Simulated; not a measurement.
A series of calculations on C2H3FSi

Part 1: Relaxation

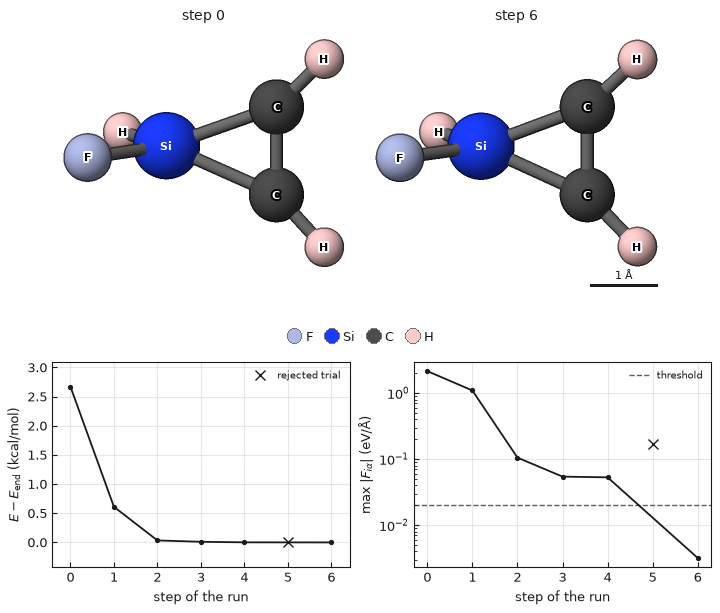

First and last geometry of a relaxation of C₂H₃FSi, with the history of the run. Style: ball-and-stick. Shown at a tilt.

The run was meant to prepare an end point of a later path (hydrogen shift) calculation, from a guessed geometry; whether the relaxed structure still is that end point isn't judged here.

Computed with RKS CAM-B3LYP-D4/def2-SVP. (no spin polarisation; force threshold 0.02 eV/Å; at most 50 steps)

Question: What do the curves and the structures tell?

Answer: It converged. The energy falls by 2.67 kcal/mol in 5 accepted moves (6 points after the start). Largest force component: 2.2 eV/Å at the start, 0.0032 eV/Å at the end. The line search rejected the trial step at point 5 of the run, counted from 0. The largest moves after the best rigid fit, 0.049 Å, are those of Si and H atoms. Largest moves by element: H 0.049 Å, Si 0.049 Å, C 0.035 Å, F 0.016 Å. Some distances before and after: C–Si 1.851 → 1.788 Å, H–Si 1.436 → 1.472 Å, C–H 1.076 → 1.093 Å, F–Si 1.615 → 1.621 Å. Bond angles that change, for instance: C–Si–H 129.4° → 126.5°, Si–C–H 155.7° → 158.2°, F–Si–C 119.7° → 122.0°. Cost: 9.8 s on 2 threads of AMD EPYC 7B13 (Zen 3), with other jobs on the host, peak memory 0.18 GiB.

Part 2: Relaxation

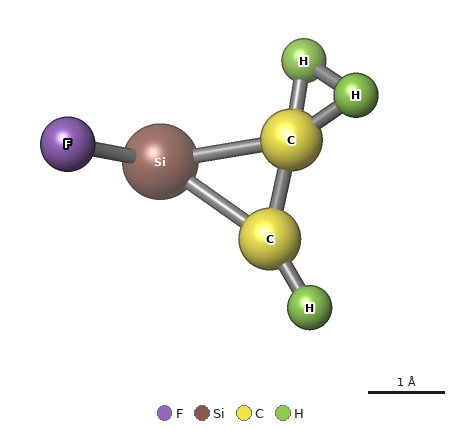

C₂H₃FSi, before the relaxation. Style: ball-and-stick. Shown face on.

The run was meant to prepare an end point of a later path (hydrogen shift) calculation, from a guessed geometry; whether the relaxed structure still is that end point isn't judged here.

Theory: RKS CAM-B3LYP-D4/def2-SVP.

Input file:
```yaml
crystal:
  periodic: [false, false, false]
  atoms:
    - { symbol: F, position_ang: [-1.88392, -1.19017, 0.03401] }
    - { symbol: Si, position_ang: [-0.76929, -0.15935, -0.5158] }
    - { symbol: C, position_ang: [0.35588, 0.69666, 0.67871] }
    - { symbol: C, position_ang: [0.98494, -0.31631, 0.05509] }
    - { symbol: H, position_ang: [-0.18684, 1.6129, 0.91123] }
    - { symbol: H, position_ang: [0.62054, 1.42004, 1.43036] }
    - { symbol: H, position_ang: [1.96891, -0.7492, 0.09573] }
basis:
  gaussian: { orbitals: def2-SVP }
hamiltonian:
  xc: cam_b3lyp
  dispersion: d4
relax:
  f_tol: 0.02
  max_steps: 50
```

Launched with:
```bash
dft run input.yaml --threads 2 --pin off --max-ram 3072MiB --backend cpu --events-out ev --progress --plain --runs-dir out
```

Question: Predict the outcome.

Answer: Over 16 accepted moves (17 points after the start) the energy falls by 4.460 eV. Largest force component: 4.2 eV/Å at the start, 0.011 eV/Å at the end. The line search rejected the trial step at point 16 of the run, counted from 0. The largest move after the best rigid fit is that of F1, 1.27 Å. Largest moves by element: F 1.27 Å, H 1.02 Å, C 0.72 Å, Si 0.70 Å. Some distances before and after: Si2–C3 1.851 → 2.758 Å, H5–H6 0.979 → 1.856 Å, Si2–C4 1.851 → 1.879 Å, F1–Si2 1.615 → 1.638 Å. Bonds break, among them: Si2–C3 (1.85 → 2.76 Å). Bond angles that change, for instance: H5–C3–H6 53.7° → 115.6°, Si2–C4–C3 68.7° → 116.9°, C4–C3–H5 164.7° → 121.1°. The run took 25 s on 2 threads of AMD EPYC 7B13 (Zen 3), with other jobs on the host, peak memory 0.21 GiB.

Step by step:

```tsv
step	E − E(0), eV	largest force component, eV/Å	note
0	0.0000	4.1702	
1	-1.5750	3.9948	
2	-3.1029	3.3828	
3	-3.9278	1.3279	
4	-4.1041	1.8345	
5	-4.1309	1.5715	
6	-4.2447	0.3630	
7	-4.3037	0.7705	
8	-4.3410	0.8877	
9	-4.3902	0.3736	
10	-4.4330	0.1430	
11	-4.4356	0.2331	
12	-4.4473	0.5988	
13	-4.4551	0.3392	
14	-4.4570	0.1911	
15	-4.4595	0.0265	
16	-4.4592	0.0764	rejected
17	-4.4596	0.0113
```

Final geometry:

```xyz
7

F    -1.2179   -1.9120   -0.7787
Si   -1.3793   -0.3737   -0.2395
C     0.6393    1.1376    0.8769
C     0.3797   -0.0642    0.3432
H    -0.1455    1.9010    0.9641
H     1.6266    1.4298    1.2519
H     1.1874   -0.8040    0.2714
```

The end point in the same view:

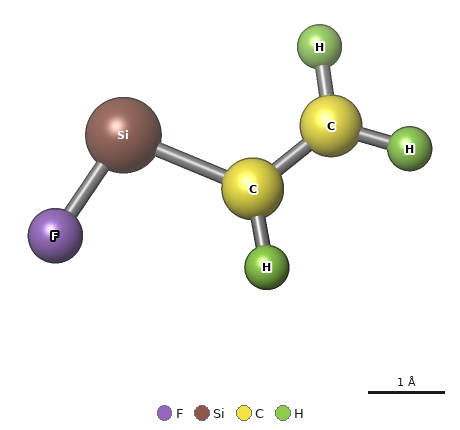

Part 3: Path

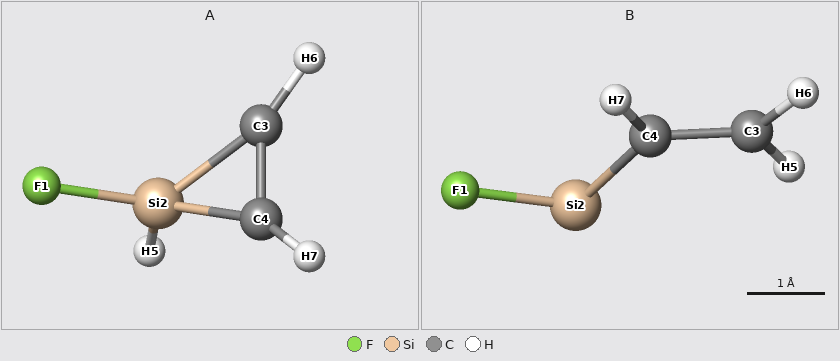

The two relaxed end points of a path for C2H3FSi. The picture is a ball-and-stick view, seen at a tilt.

These are results of an electronic-structure code, RKS CAM-B3LYP-D4/def2-SVP, not measurements.

Set-up: 5 movable images; climbing image; force threshold 0.03 eV/Å; iteration limit 60.

Start:
```xyz
7

F    -1.8928   -1.2013    0.0418
Si   -0.7498   -0.1746   -0.4737
C     0.3260    0.6922    0.6606
C     0.9569   -0.3237    0.0362
H    -1.2347    0.3224   -1.7721
H     0.6272    1.4213    1.4167
H     1.9673   -0.7363    0.0904
```

End:
```xyz
7

F    -1.1672   -2.4999   -0.1905
Si   -1.3482   -0.9287   -0.6168
C     0.4047    1.1020    0.0222
C     0.2064   -0.2163    0.1611
H    -0.3125    1.7291   -0.5242
H     1.2736    1.6272    0.4346
H     0.9432   -0.8135    0.7136
```

**Predict the minimum-energy path and its barrier.**

Forward barrier 37.1 kcal/mol, backward barrier 40.0 kcal/mol, with image 2 at the top; the reaction energy is −2.9 kcal/mol. Breaking: Si2–C3 (1.79 → 2.18 at the top → 2.76 Å), Si2–H5 (1.47 → 1.51 at the top → 2.85 Å). Forming: C3–H5 (2.91 → 2.04 at the top → 1.10 Å). The band converged in 11 iterations, with a climbing image at the top.

Energies of the converged images:

```
image  path (Å)  E (kcal/mol)
    0      0.00           0.0
    1      0.75          15.5
    2      1.49          37.1
    3      2.30          14.3
    4      3.10           3.7
    5      3.90          -0.9
    6      4.70          -2.9
```

The geometry at the top of the path:

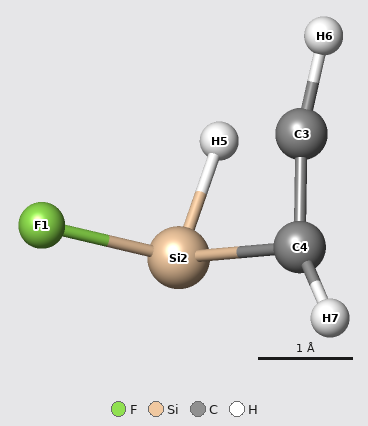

The run took 67 s on 2 threads of AMD EPYC 7B13 (Zen 3), on a shared host, peak memory 0.22 GiB.
